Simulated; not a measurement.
# Where F sits on Zn(0001)

F atoms on one face of a Zn(0001) slab of four planes, one for every four atoms of the outermost plane. The atoms were relaxed with PBEsol. Deeper planes are drawn paler.

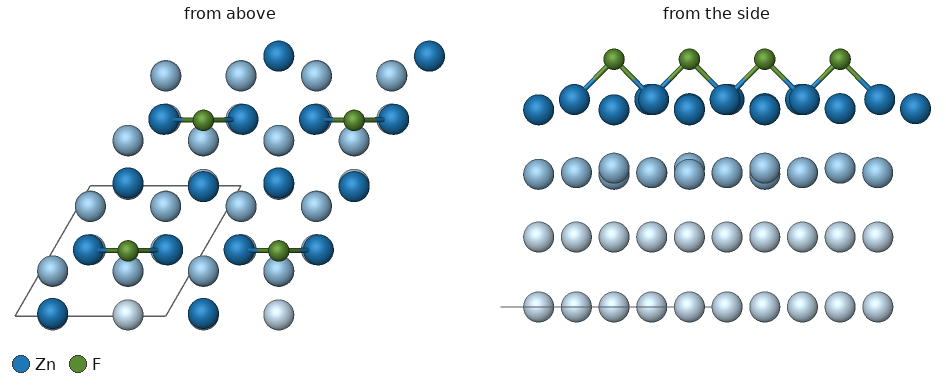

Each F sits on a bridge between two atoms, 1.59 Å above the outermost plane of Zn, with F–Zn distances of 1.99 Å. Whether another site would be lower in energy isn't told by this run.

Measured cost: 5.6 min on 4 threads of Arm Neoverse V1, shared host (relaxation of atoms and DOS, PBEsol, Zn16F, 17 atoms, k-mesh 7×7×1, cutoff 420 eV).
